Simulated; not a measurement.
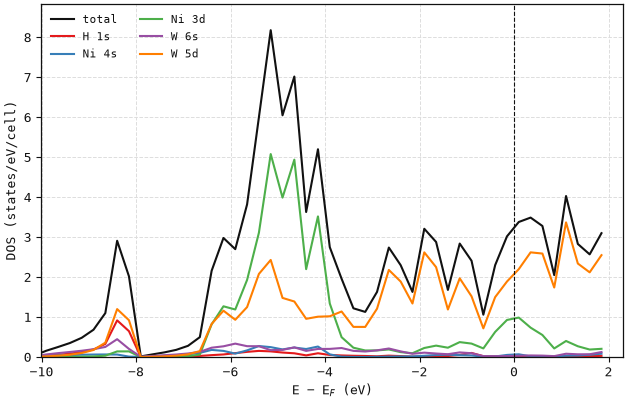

Describe the figure.

Density of states of NiHW₂, space group R-3m (No. 166), 4 atoms in the cell, a structure borrowed from another compound. Computed with an electronic-structure code: DFT with PBE, PAW plane waves, no spin polarisation, 10×10×10 k mesh, 420 eV cutoff. Energies are counted from the Fermi level. The partial curves are projected on Löwdin-orthogonalised atomic shells.

It is a metal. The density of states at the Fermi level is about 3.2 per eV and cell (mean within 0.25 eV), or 0.8 per atom. By projected weight, the states within 0.3 eV of the Fermi level are W 5d (65 %) and Ni 3d (30 %). Over the range shown, the centre of the Ni 3d weight lies 4.1 eV below the Fermi level, and about 85 % of the shell is filled. The tallest peak in the window is at −5.2 eV; by projected weight it is Ni 3d (60 %) and W 5d (30 %).

The run has no spin polarisation, so a magnetic state may lie lower. The structure was built from a prototype or by substitution, so it need not be a known phase. The atoms aren't at rest in this cell (largest force 0.3 eV/Å), so the relaxed material can differ. The cell is at 61 GPa in this functional. Spin-orbit coupling is left out, which matters for W.

Time and hardware: the run behind this (4 atoms in its input) needed 56 s of wall time on one thread (processor not recorded). The program was a development build.
